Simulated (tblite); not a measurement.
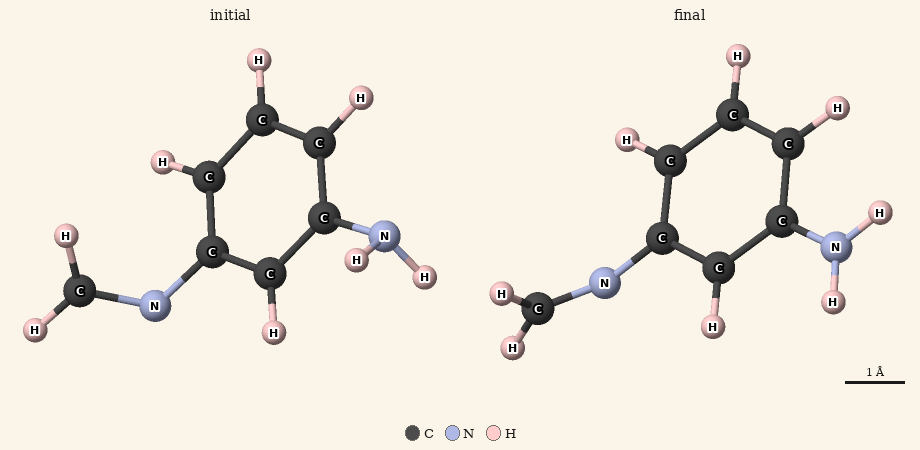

The structure of C$_{7}$H$_{8}$N$_{2}$ (charge +1, multiplicity 2) before (left) and after (right) a relaxation, at one scale.

Style: ball-and-stick. Shown at a tilt.

All numbers below come from GFN2-xTB geometry optimisation, gas phase (tblite 0.8.0). 

Question: What changed between the two?

Answer: The largest move after the best rigid fit is that of an H atom, 1.49 Å. By element the largest moves are H 1.49 Å, N 0.43 Å, C 0.31 Å. Near-neighbour distances that change, for instance: C–N 1.422 → 1.330 Å, C–N 1.326 → 1.237 Å, C–C 1.372 → 1.429 Å, H–N 1.048 → 1.007 Å. Bond angles that change, for instance: C–N–C 119.8° → 146.3°, C–N–H 106.2° → 121.0°, H–N–H 108.5° → 118.2°. Among other motions, torsion angles change about C–N by about 35°. The energy falls by 34.7 kcal/mol in 85 geometry steps.

Run time: the GFN2-xTB geometry optimisation behind this (17 atoms in its input) took 2.1 s on one thread of AMD EPYC, with a peak memory of 0.18 GiB. The host was shared with other jobs, which can slow a run.
